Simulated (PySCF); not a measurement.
**Energy and gradient calculation, with input and output: C₄H₄N₂**

- system: C₄H₄N₂ (pyrimidine), SMILES c1cncnc1
- method: PBE0/6-311+G**, RKS (PySCF 2.14.0)

The geometry comes from this level: PBE0-D4/def2-TZVP. Figures and captions count atoms from 1; the log counts them from 0 in places.

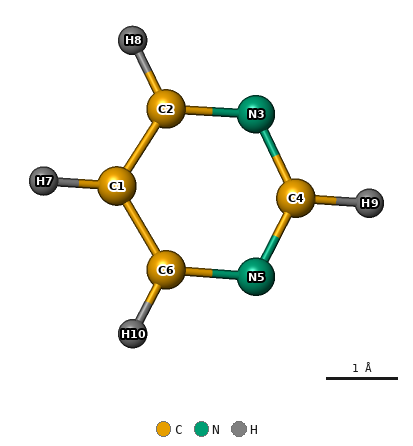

**Figure 1.** The structure as given in the input (ball-and-stick view, seen at an oblique angle; atoms are numbered from 1 in the order of the input). Bond lengths as drawn: C–C 1.38 Å, C–H 1.08 to 1.09 Å and C–N 1.33 Å.

Input file (calc.py)
```python
from pyscf import gto, dft

mol = gto.M(
    atom=[
    ('C', (0.712630, -0.360800, -0.804910)),
    ('C', (-0.140140, -1.228160, -0.144080)),
    ('N', (-0.978640, -0.816520, 0.799990)),
    ('C', (-0.951300, 0.481630, 1.074500)),
    ('N', (-0.181530, 1.403910, 0.510410)),
    ('C', (0.649120, 0.970470, -0.430830)),
    ('H', (1.392950, -0.705230, -1.573320)),
    ('H', (-0.153550, -2.289580, -0.377560)),
    ('H', (-1.634240, 0.827400, 1.845880)),
    ('H', (1.284700, 1.716890, -0.900090)),
],
    max_memory=1860,
    spin=0,
    basis='6-311+g**',
    charge=0,
    verbose=3,
)

myscf = dft.RKS(mol)
myscf.xc = 'pbe0'
myscf.grids.level = 5
myscf.conv_tol = 1e-10
myscf.kernel()
if not myscf.converged:
    myscf = myscf.newton().run(myscf.mo_coeff, myscf.mo_occ)

etot = myscf.e_tot
print('E = %.10f Eh' % etot)
grad = myscf.nuc_grad_method().kernel()
dip = myscf.dip_moment()
pop, q = myscf.mulliken_pop()
```

Machine: 1 thread of Intel Xeon @ 2.70GHz, 189 GiB of memory available, shared host.

Launched with:
```bash
OMP_NUM_THREADS=1 python calc.py
```

Log
```
converged SCF energy = -264.079957949853
E = -264.0799579499 Eh
--------------- RKS gradients ---------------
         x                y                z
0 C    -0.0018220200     0.0009185065     0.0020580301
1 C    -0.0001652205     0.0023078118     0.0007054924
2 N     0.0022856886     0.0023965249    -0.0017567323
3 C     0.0015498717    -0.0007956090    -0.0017497670
4 N     0.0001353056    -0.0036117334    -0.0009764002
5 C    -0.0015200193    -0.0014530657     0.0011947249
6 H    -0.0005326261     0.0002705657     0.0006019552
7 H     0.0001096091     0.0006582000     0.0000422318
8 H     0.0002812504    -0.0001426664    -0.0003186027
9 H    -0.0003226925    -0.0005489413     0.0001997903
----------------------------------------------
Dipole moment(X, Y, Z, Debye):  1.53538, -0.77736, -1.73419
 ** Mulliken pop  **
pop of  0 C 1s            1.10387
pop of  0 C 2s            0.88522
pop of  0 C 3s            0.75445
pop of  0 C 4s            0.47920
pop of  0 C 5s           -0.27861
pop of  0 C 2px           0.20173
pop of  0 C 2py           0.23581
pop of  0 C 2pz           0.20171
pop of  0 C 3px           0.48796
pop of  0 C 3py           0.53761
pop of  0 C 3pz           0.48757
pop of  0 C 4px           0.29854
pop of  0 C 4py           0.15959
pop of  0 C 4pz           0.30745
pop of  0 C 5px           0.01066
pop of  0 C 5py           0.00183
pop of  0 C 5pz           0.01439
pop of  0 C 3dxy          0.01297
pop of  0 C 3dyz          0.01271
pop of  0 C 3dz^2         0.00777
pop of  0 C 3dxz          0.00786
pop of  0 C 3dx2-y2       0.01285
pop of  1 C 1s            1.10401
pop of  1 C 2s            0.88523
pop of  1 C 3s            0.77055
pop of  1 C 4s            0.41928
pop of  1 C 5s            0.10230
pop of  1 C 2px           0.19464
pop of  1 C 2py           0.23468
pop of  1 C 2pz           0.19400
pop of  1 C 3px           0.46728
pop of  1 C 3py           0.54315
pop of  1 C 3pz           0.46586
pop of  1 C 4px           0.20300
pop of  1 C 4py           0.22288
pop of  1 C 4pz           0.20196
pop of  1 C 5px           0.03951
pop of  1 C 5py           0.03334
pop of  1 C 5pz           0.02995
pop of  1 C 3dxy          0.01561
pop of  1 C 3dyz          0.01899
pop of  1 C 3dz^2         0.01750
pop of  1 C 3dxz          0.01455
pop of  1 C 3dx2-y2       0.02281
pop of  2 N 1s            1.09547
pop of  2 N 2s            0.89591
pop of  2 N 3s            0.89026
pop of  2 N 4s            0.78151
pop of  2 N 5s           -0.04438
pop of  2 N 2px           0.24960
pop of  2 N 2py           0.27005
pop of  2 N 2pz           0.23913
pop of  2 N 3px           0.57400
pop of  2 N 3py           0.61160
pop of  2 N 3pz           0.55516
pop of  2 N 4px           0.39101
pop of  2 N 4py           0.29522
pop of  2 N 4pz           0.35589
pop of  2 N 5px          -0.02757
pop of  2 N 5py          -0.03883
pop of  2 N 5pz          -0.03043
pop of  2 N 3dxy          0.00615
pop of  2 N 3dyz          0.00586
pop of  2 N 3dz^2         0.00731
pop of  2 N 3dxz          0.00683
pop of  2 N 3dx2-y2       0.01046
pop of  3 C 1s            1.10404
pop of  3 C 2s            0.88524
pop of  3 C 3s            0.77575
pop of  3 C 4s            0.39852
pop of  3 C 5s            0.03787
pop of  3 C 2px           0.19652
pop of  3 C 2py           0.22502
pop of  3 C 2pz           0.19845
pop of  3 C 3px           0.47728
pop of  3 C 3py           0.50104
pop of  3 C 3pz           0.48385
pop of  3 C 4px           0.24460
pop of  3 C 4py           0.08953
pop of  3 C 4pz           0.25894
pop of  3 C 5px           0.03286
pop of  3 C 5py           0.03252
pop of  3 C 5pz           0.03346
pop of  3 C 3dxy          0.03055
pop of  3 C 3dyz          0.02819
pop of  3 C 3dz^2         0.01606
pop of  3 C 3dxz          0.01368
pop of  3 C 3dx2-y2       0.02994
pop of  4 N 1s            1.09547
pop of  4 N 2s            0.89591
pop of  4 N 3s            0.89026
pop of  4 N 4s            0.78151
pop of  4 N 5s           -0.04438
pop of  4 N 2px           0.22291
pop of  4 N 2py           0.30769
pop of  4 N 2pz           0.22818
pop of  4 N 3px           0.52578
pop of  4 N 3py           0.67960
pop of  4 N 3pz           0.53538
pop of  4 N 4px           0.31179
pop of  4 N 4py           0.40697
pop of  4 N 4pz           0.32338
pop of  4 N 5px          -0.03554
pop of  4 N 5py          -0.02758
pop of  4 N 5pz          -0.03370
pop of  4 N 3dxy          0.01026
pop of  4 N 3dyz          0.00912
pop of  4 N 3dz^2         0.00617
pop of  4 N 3dxz          0.00510
pop of  4 N 3dx2-y2       0.00596
pop of  5 C 1s            1.10401
pop of  5 C 2s            0.88523
pop of  5 C 3s            0.77055
pop of  5 C 4s            0.41928
pop of  5 C 5s            0.10230
pop of  5 C 2px           0.19282
pop of  5 C 2py           0.23723
pop of  5 C 2pz           0.19325
pop of  5 C 3px           0.46863
pop of  5 C 3py           0.54123
pop of  5 C 3pz           0.46642
pop of  5 C 4px           0.23868
pop of  5 C 4py           0.17256
pop of  5 C 4pz           0.21659
pop of  5 C 5px           0.01771
pop of  5 C 5py           0.06409
pop of  5 C 5pz           0.02100
pop of  5 C 3dxy          0.02218
pop of  5 C 3dyz          0.02340
pop of  5 C 3dz^2         0.01488
pop of  5 C 3dxz          0.01257
pop of  5 C 3dx2-y2       0.01643
pop of  6 H 1s            0.26879
pop of  6 H 2s            0.49255
pop of  6 H 3s            0.05789
pop of  6 H 2px           0.00954
pop of  6 H 2py           0.00544
pop of  6 H 2pz           0.01074
pop of  7 H 1s            0.27183
pop of  7 H 2s            0.49286
pop of  7 H 3s            0.05098
pop of  7 H 2px           0.00401
pop of  7 H 2py           0.01527
pop of  7 H 2pz           0.00436
pop of  8 H 1s            0.27317
pop of  8 H 2s            0.48941
pop of  8 H 3s            0.05166
pop of  8 H 2px           0.00868
pop of  8 H 2py           0.00371
pop of  8 H 2pz           0.01011
pop of  9 H 1s            0.27183
pop of  9 H 2s            0.49286
pop of  9 H 3s            0.05098
pop of  9 H 2px           0.00793
pop of  9 H 2py           0.00974
pop of  9 H 2pz           0.00597
 ** Mulliken atomic charges  **
charge of    0C =      0.05686
charge of    1C =     -0.20109
charge of    2N =     -0.10023
charge of    3C =     -0.09391
charge of    4N =     -0.10023
charge of    5C =     -0.20108
charge of    6H =      0.15505
charge of    7H =      0.16068
charge of    8H =      0.16327
charge of    9H =      0.16068
```

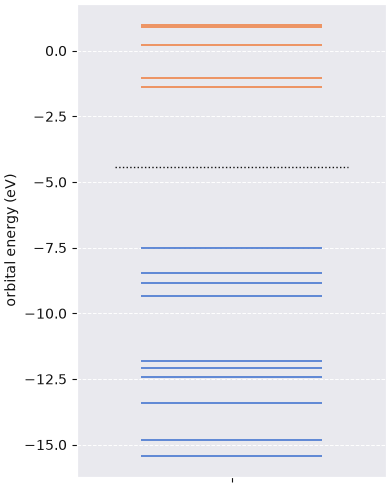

**Figure 2.** Orbital energies near the frontier; the dotted line parts filled from empty levels, and levels within 0.02 eV of each other stand side by side. Highest filled −7.51 eV, lowest empty −1.37 eV, 6.14 eV apart.

Results in brief

| quantity | value |
| --- | --- |
| outcome | converged |
| total energy | −264.079958 hartree |
| basis functions | 156 |
| largest force | 0.193 eV/Å |
| HOMO | −7.51 eV |
| LUMO | −1.37 eV |
| dipole moment | 2.44 D |
| wall time | 1.9 min |
| peak memory | 1.9 GiB |
